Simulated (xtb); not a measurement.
# Polarizability calculation of GeH$_{2}$

GeH$_{2}$, SMILES [GeH2], computed with PTB (xtb 6.7.1 later snapshot).

The geometry comes from this level: PBE0-D4/def2-TZVP.

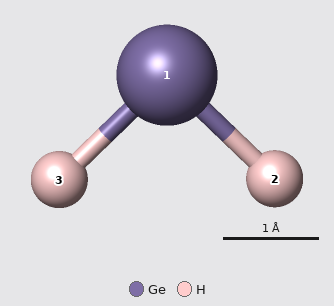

Figure 1. The structure as given in the input (ball-and-stick view, seen at a tilt; atoms are numbered from 1 in the order of the input). Sticks mark near contacts. Bond lengths as drawn: Ge–H 1.59 Å.

**The input (input.xyz)**
```
3

Ge    -0.570100     0.405100    -0.263700
H      0.783000     0.743600     0.509000
H     -0.212900    -1.148700    -0.245300
```

Hardware: 1 thread of Arm Neoverse V2, 24 GiB of memory available, shared host.

Command:
```bash
xtb --alpha --ptb -c 0 -- input.xyz > xtb.out 2> xtb.err
```

**The program's output**
```
* xtb version 6.7.1
   ID    Z sym.   atoms
    1   32 Ge     1
    2    1 H      2, 3

           -------------------------------------------------
          |                Calculation Setup                |
           -------------------------------------------------

          program call               : xtb --alpha --ptb -c 0 -- input.xyz
          coordinate file            : input.xyz
          omp threads                :                     1

           -------------------------------------------------
          |                      P T B                      |
           -------------------------------------------------

                              @@@ @

          ...................................................
          :                      SETUP                      :
          :.................................................:
          :  # atomic orbitals                  23          :
          :  # shells                           11          :
          :  # electrons                         6          :
          :  # open shells                       0          :
          :  max. iterations                     2          :
          :  Hamiltonian                       PTB          :
          :  PC potential                    false          :
          :  electronic temp.          300.0000000     K    :
          :  -> integral cutoff          0.2500000E+02      :
          :  verbosity level                     2          :
          ...................................................

          --- Calculation progress: ---
              1st iteration...
              2nd iteration...
          --- Two-step SCF done. ---

           -------------------------------------------------
          |                Property Printout                |
           -------------------------------------------------

    * Orbital Energies and Occupations

         #    Occupation            Energy/Eh            Energy/eV
      -------------------------------------------------------------
         1        2.0000           -0.6949102             -18.9095
         2        2.0000           -0.3483531              -9.4792
         3        2.0000           -0.2716331              -7.3915 (HOMO)
         4                          0.0185273               0.5042 (LUMO)
         5                          0.3224707               8.7749
         6                          0.3744085              10.1882
         7                          0.5379351              14.6380
         8                          0.5921644              16.1136
         9                          0.6357181              17.2988
        10                          0.7235585              19.6890
        11                          0.7852112              21.3667
        12                          1.0407151              28.3193
        13                          1.4365421              39.0903
        14                          1.6376292              44.5622
       ...                                ...                  ...
        23                         33.3049071             906.2727
      -------------------------------------------------------------
                  HL-Gap            0.2901604 Eh            7.8957 eV
             Fermi-level            0.0000000 Eh            0.0000 eV

    * Atomic partial charges (q)     Shell populations (p)
    ------------------------------------------------------------------------------------
      #  sym   q                     1          2          3          4          5
    ------------------------------------------------------------------------------------
      1  Ge    0.20258               1.11936    0.42476    1.43549    0.69538    0.12242
      2  H    -0.10109               0.75194    0.27550    0.07365
      3  H    -0.10150               0.75224    0.27559    0.07367
    ------------------------------------------------------------------------------------
      total:   0.00000

Wiberg/Mayer (AO) data.
largest (>0.10) Wiberg bond orders for each atom

 ---------------------------------------------------------------------------
     #   Z sym  total        # sym  WBO       # sym  WBO       # sym  WBO
 ---------------------------------------------------------------------------
     1  32      1.985 --     2      0.993     3      0.993
     2   1      1.000 --     1      0.993
     3   1      1.000 --     1      0.993
 ---------------------------------------------------------------------------

Topologies differ in total number of bonds
Writing topology from bond orders to xtbtopo.mol

 --------------------------------------
    Molecular dipole moment (a.u.)
    X        Y        Z
 --------------------------------------
   -0.0181   0.0138  -0.0053
 --------------------------------------
    Total dipole moment (a.u. / Debye):
    0.0234   0.0594

 --------------------------------------
    Molecular quadrupole tensor: (a.u.)
         X         Y         Z
    X   -0.9263
    Y    0.9855   -1.6929
    Z   -3.1726   -0.2450    2.6192

 --------------------------------------
    Numerical polarizability tensor: (a.u.)
         X         Y         Z
    X   26.1406   -0.4590    4.1976
    Y   -0.4590   28.3496    0.8862
    Z    4.1976    0.8862   20.7008
 --------------------------------------
    Total isotropic dipole polarizability (a.u. / Å³):
   25.0637   3.7141

------------------------------------------------------------------------
------------------------------------------------------------------------
 total:
 *  cpu-time:     0 d,  0 h,  0 min,  0.003 sec
 * ratio c/w:     0.999 speedup
 SCF:
 *  cpu-time:     0 d,  0 h,  0 min,  0.002 sec
 * ratio c/w:     1.000 speedup
```

**Standard error**
```
normal termination of xtb
```

**Key numbers**

- outcome: converged
- electrons treated: 6
- HOMO: −7.39 eV
- LUMO: 0.50 eV
- dipole moment: 0.06 D
- peak memory: 0.072 GiB
